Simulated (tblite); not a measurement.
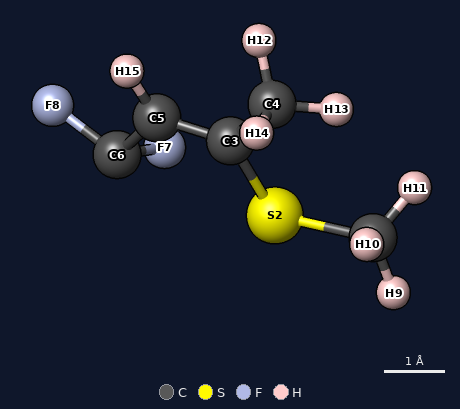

This is the input geometry for a relaxation of C5H7F2S (multiplicity 2). A ball-and-stick model, seen from a free direction.

Level of theory: GFN2-xTB geometry optimisation, gas phase (tblite 0.8.0).

```xyz
15

C     2.3606   -0.6577   -0.3697
S     0.6300   -1.2256   -0.2217
C    -0.3857    0.1835    0.1931
C     0.1678    1.5674    0.3364
C    -1.7035   -0.0663    0.3492
C    -2.2348   -1.4673    0.1735
F    -1.8724   -1.9740   -1.0600
F    -3.6142   -1.3035    0.0960
H     2.9953   -1.5555   -0.3837
H     2.5775   -0.0034    0.5114
H     2.5006   -0.0293   -1.2726
H    -0.5262    2.3263   -0.0614
H     1.0802    1.6129   -0.2862
H     0.4017    1.8293    1.3843
H    -2.3811    0.7710    0.5894
```

What does the optimiser find from here?

F7 moves most after the best rigid fit: 0.83 Å. Largest moves by element: F 0.83 Å, H 0.68 Å, C 0.42 Å, S 0.07 Å. Among the contacts that change: C5–C6 1.509 → 1.355 Å, C6–F8 1.391 → 1.338 Å, C6–F7 1.382 → 1.334 Å, C3–C5 1.350 → 1.394 Å. Bond angles that change, for instance: C5–C6–F8 104.3° → 122.9°, C5–C6–F7 110.6° → 127.1°, C3–C5–C6 120.1° → 128.0°. Among other motions, groups turn about C3–C4 by about 35°. The energy falls by 1.191 eV in 78 geometry steps. Cost: 0.5 s on 1 thread of Arm Neoverse V1 (shared host).

Final geometry:

```xyz
15

C     2.3521   -0.5347   -0.2818
S     0.6766   -1.2374   -0.2784
C    -0.3453    0.1361    0.0577
C     0.2482    1.4803    0.2983
C    -1.7266   -0.0456    0.1033
C    -2.4248   -1.1916   -0.0848
F    -1.9286   -2.4008   -0.3520
F    -3.7598   -1.2482   -0.0197
H     3.0138   -1.3679   -0.4962
H     2.5892   -0.1186    0.6919
H     2.4443    0.2167   -1.0593
H    -0.5411    2.1990    0.5026
H     0.8106    1.8318   -0.5684
H     0.9272    1.4697    1.1525
H    -2.3400    0.8189    0.3125
```

After the run, drawn alike:

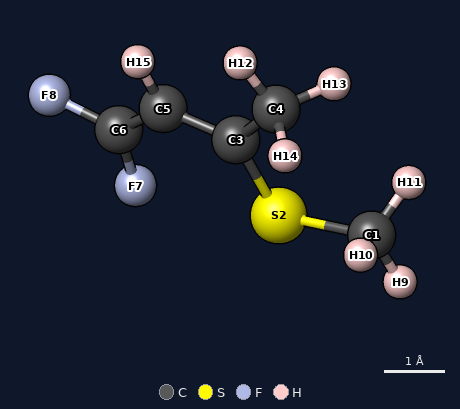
